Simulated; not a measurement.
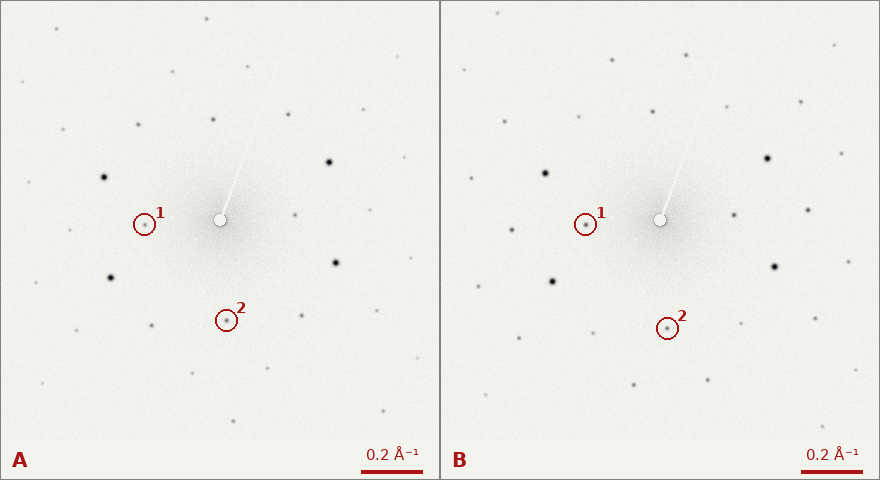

Kinematic electron diffraction patterns (200 kV, B = 0.5 Å², same scale) along [001] of the run's own cell, for the start and the end of one relaxation of Be2P3 with the program, DFT PBE, scalar-relativistic, plane waves, PAW. k mesh 12×12×12. The start is a generated model structure, and the relaxation ends in the nearest stationary point of its symmetry, not necessarily the ground state. Spot 1 is -1 -1 0 and spot 2 is 1 -1 0 in both.

Start structure:

```
Be P
1.0
     2.78458    1.60768    5.06836
    -2.78458    1.60768    5.06836
     0.00000   -3.21536    5.06836
Be P
4 6
Direct
  0.85218 0.85218 0.85218
  0.64782 0.64782 0.64782
  0.14782 0.14782 0.14782
  0.35218 0.35218 0.35218
  0.05625 0.44375 0.75000
  0.75000 0.05625 0.44375
  0.44375 0.75000 0.05625
  0.94375 0.55625 0.25000
  0.25000 0.94375 0.55625
  0.55625 0.25000 0.94375
```

Which pattern belongs to the start structure, and which to the relaxed one?

Answer. B is the start: its cell gives d(1) = 4.073 Å, d(2) = 2.785 Å and an angle of 90.0°. A is the relaxed structure, with d(1) = 4.019 Å (-1.3 %), d(2) = 2.999 Å (+7.7 %) and 90.0°.

Name reflections whose intensity changes strongly on relaxation.

Answer. 2 2 0 goes from 14 to 0.47 % of the strongest spot; 1 1 0 goes from 12 to 3.1 % of the strongest spot.

What did the relaxation do to the structure and the energy?

Answer. The volume changed by -3.2 % to 13.18 Å³ an atom; with the mean shift removed, the atoms moved by up to 0.23 Å relative to the cell; the space group stayed R-3c (No. 167); the free energy fell by 140 meV an atom. Relaxed cell: a = 5.466 Å, b = 5.466 Å, c = 5.466 Å, α = 66.56°, β = 66.56°, γ = 66.56°.

Run time: the PBE cell relaxation behind this (10 atoms in its input) took 4.2 min of wall time on one thread of Intel Xeon 6975P-C (Granite Rapids), with a peak memory of 0.87 GiB. The command was `dft run input.yaml --threads 1 --pin off --max-ram 2560MiB --backend cpu --events-out ev --progress --plain --runs-dir out`. The host was shared, and the program was a development build.
